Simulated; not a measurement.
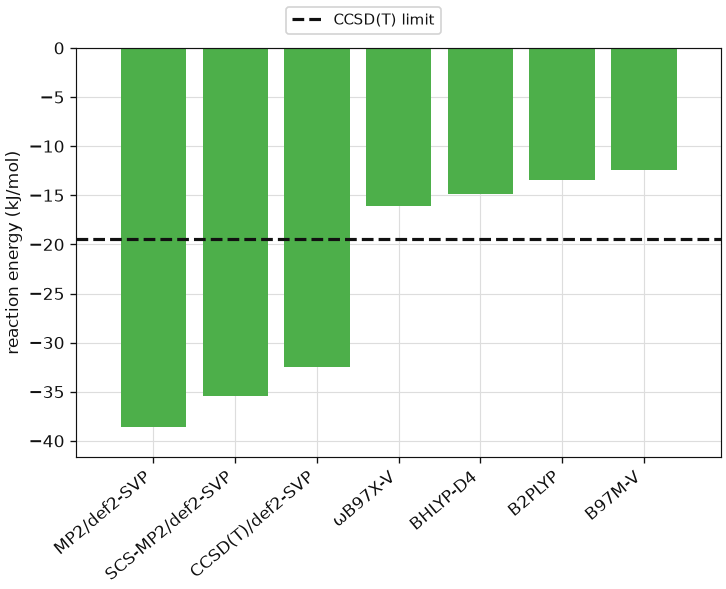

Electronic reaction energy of CH₇GaSi (C[SiH2][GaH2]) + CH₆OSi (C[SiH2]O) → CH₇GaOSi (O[SiH2][CH2][GaH2]) + CH₆Si (C[SiH3]) (SMILES in brackets) at several levels (functionals in def2-TZVPP unless a basis is named), isolated molecules at PBE0-D4 triple-zeta geometries, minima by their frequencies, no zero-point or thermal terms. The line is frozen-core CCSD(T) at the basis limit (MP2 extrapolated from triple and quadruple zeta, plus CCSD(T) less MP2 in a smaller set). B2PLYP holds a correlation term that converges slowly with the basis, so part of the distance to the limit is basis error. No dispersion term is added to B2PLYP. The distance of MP2/def2-SVP, SCS-MP2/def2-SVP and CCSD(T)/def2-SVP to the limit includes basis error.

Question: Which level comes closest to the line (CCSD(T) limit), and which misses most?

Answer: Closest ωB97X-V (−16.1 kJ/mol), against −19.5 kJ/mol; farthest MP2/def2-SVP (−38.6 kJ/mol).

Question: What range do the values span, the line included?

Answer: From −38.6 kJ/mol (MP2/def2-SVP) to −12.4 kJ/mol (B97M-V).

Caveats: no scalar relativity up to krypton; outer-core shells are correlated without core-valence functions, which makes the correlated values less sure; one conformer of each flexible molecule.
